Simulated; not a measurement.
The Cm³⁺ ion; electrons: [Rn] 5f7. Method: scalar-relativistic Kohn-Sham, SCAN, spin-unpolarised, spherical densities, finite nucleus; computed with the in-house radial solver.

```
Z 96
configuration [Rn] 5f7
relativity scalar-relativistic
functional scan,scan
spin unpolarised
nucleus finite rms 5.8153 fm
c 137.035999084
```

The run was one of a batch (task.json lists them), launched with:
```bash
python run_ks.py task.json out
```

Wanted: the reduced density gradient s and the kinetic indicator α = (τ − τW)/τunif, the ingredients of GGAs and meta-GGAs.

s starts near 1.33 at the inner end, has maxima between the shells at r = 0.011 bohr (0.75), 0.056 bohr (0.47), 0.16 bohr (0.45), 0.43 bohr (0.54) and 1.0 bohr (0.52), and grows in the tail, to 3.5 at 3.1 bohr. α peaks at r = 0.017 bohr (1.4), 0.076 bohr (1.3), 0.18 bohr (1.4), 0.50 bohr (1.5) and 1.0 bohr (1.2), where shells overlap, and is small where one s orbital dominates. In the tail α rises again, to 4.2 at the end, as it does where the highest occupied level has l > 0.

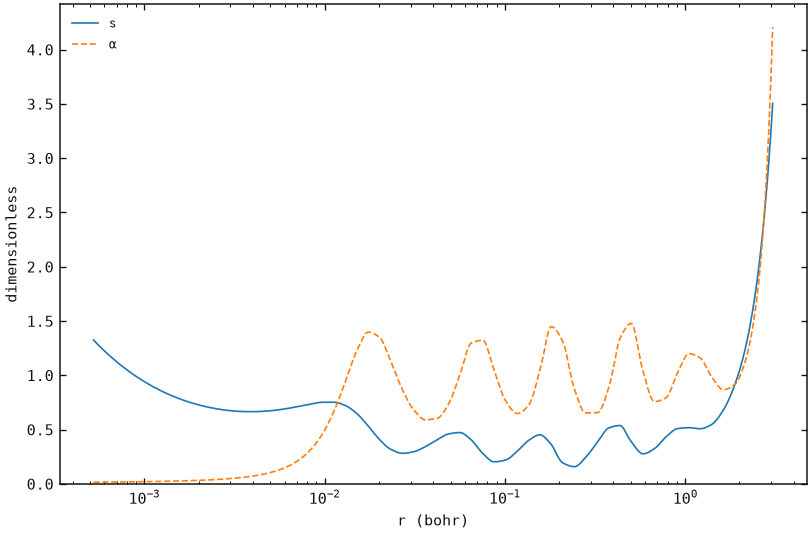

The run behind this took 0.16 s on one thread (processor not recorded).
